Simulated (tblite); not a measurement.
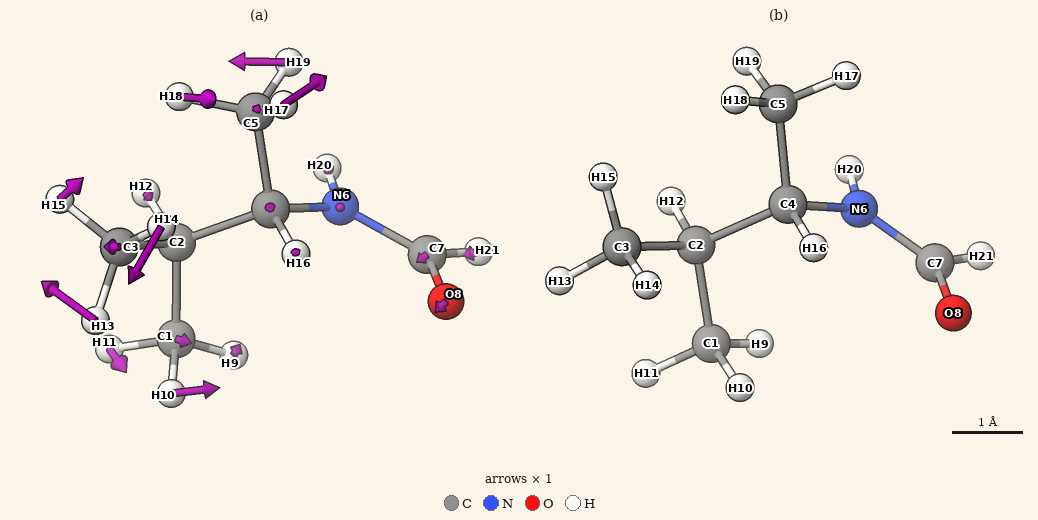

The structure of C6H13NO before (left) and after (right) a relaxation, at one scale. The purple arrows give the displacements, at their true length.

A ball-and-stick model, seen at a tilt.

Level of theory: GFN2-xTB geometry optimisation, gas phase in tblite. 

> Summarise the run.

The energy falls by 113.8 kJ/mol in 106 geometry steps. H13 moves most after the best rigid fit: 1.18 Å. Largest moves by element: H 1.18 Å, C 0.28 Å, O 0.25 Å, N 0.11 Å. Some distances before and after: N6–C7 1.441 → 1.343 Å, C7–O8 1.264 → 1.205 Å, C1–H11 1.138 → 1.088 Å, C1–H10 1.133 → 1.087 Å. Bond angles that change, for instance: N6–C7–H21 119.6° → 111.8°, C2–C4–C5 105.9° → 112.8°, C3–C2–C4 104.9° → 111.1°. Among other motions, groups turn about C4–C5 by about 60°, C2–C3 by about 55°, C1–C2 by about 25°.

Cost: the GFN2-xTB geometry optimisation behind this (21 atoms in its input) took 0.52 s (wall time) on one thread of Intel Xeon 6975P-C, with a peak memory of 0.18 GiB. The host was shared with other jobs, which can slow a run.
